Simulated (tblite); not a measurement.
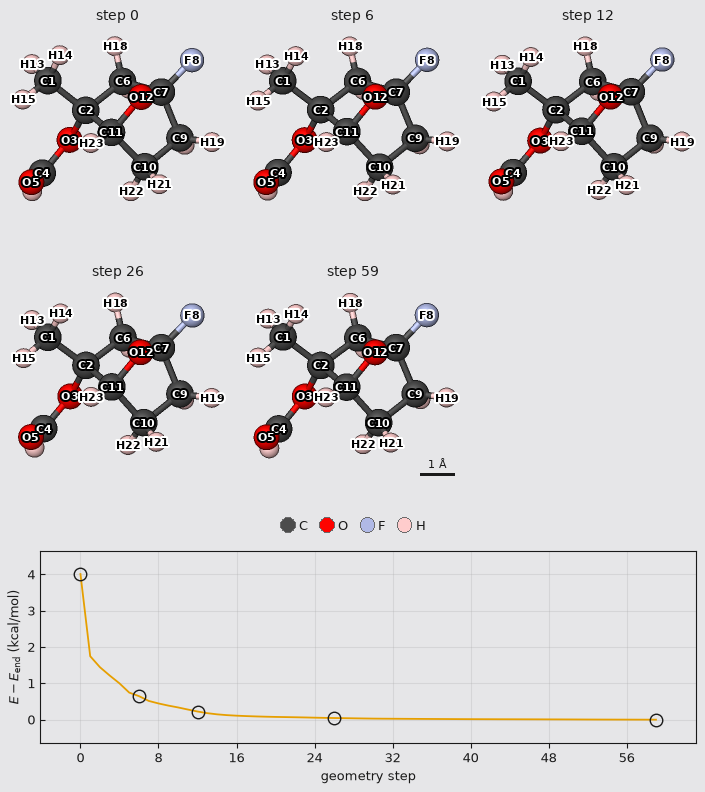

Frames of a relaxation of C8H11FO3, marked on the history of the run. Style: ball-and-stick. Shown face on.

These are results of GFN2-xTB geometry optimisation, gas phase in tblite 0.8.0, not measurements. 

Question: Describe the path.

Answer: The atom that moves furthest after the best rigid fit is an H atom (0.15 Å). Largest moves by element: H 0.15 Å, F 0.07 Å, C 0.06 Å, O 0.05 Å. Some distances before and after: C–O 1.363 → 1.320 Å, C–O 1.455 → 1.415 Å, C–O 1.432 → 1.409 Å, C–O 1.455 → 1.438 Å. Among the angles between lasting bonds that change: C–C–C 109.4° → 112.6°, C–C–O 100.4° → 103.4°, H–C–H 106.9° → 109.6°. After 59 geometry steps the energy has fallen by 4.01 kcal/mol. The run took 0.5 s on 2 threads of INTEL(R) XEON(R) PLATINUM 8581C CPU @ 2.10GHz (shared host). From step 0 to 6: an H atom moves most (0.04 Å), energy −3.36 kcal/mol. From step 6 to 12: an H atom moves most (0.05 Å), energy −0.42 kcal/mol. From step 12 to 26: an H atom moves most (0.05 Å), energy −0.18 kcal/mol. From step 26 to 59: an H atom moves most (0.06 Å), energy −0.05 kcal/mol.

| step | E − E(0), kcal/mol |
| --- | --- |
| 0 | 0.00 |
| 1 | -2.26 |
| 2 | -2.57 |
| 3 | -2.80 |
| 4 | -3.01 |
| 5 | -3.27 |
| 6 | -3.36 |
| 7 | -3.49 |
| 8 | -3.56 |
| 9 | -3.62 |
| 10 | -3.67 |
| 13 | -3.83 |
| 15 | -3.89 |
| 18 | -3.92 |
| 20 | -3.94 |
| 23 | -3.95 |
| 25 | -3.96 |
| 28 | -3.97 |
| 31 | -3.98 |
| 33 | -3.99 |
| 36 | -3.99 |
| 38 | -3.99 |
| 41 | -4.00 |
| 44 | -4.00 |
| 46 | -4.00 |
| 49 | -4.00 |
| 51 | -4.01 |
| 54 | -4.01 |
| 56 | -4.01 |
| 59 | -4.01 |

Hardware: 2 threads of Intel Xeon Platinum 8581C. The machine was shared with other jobs.
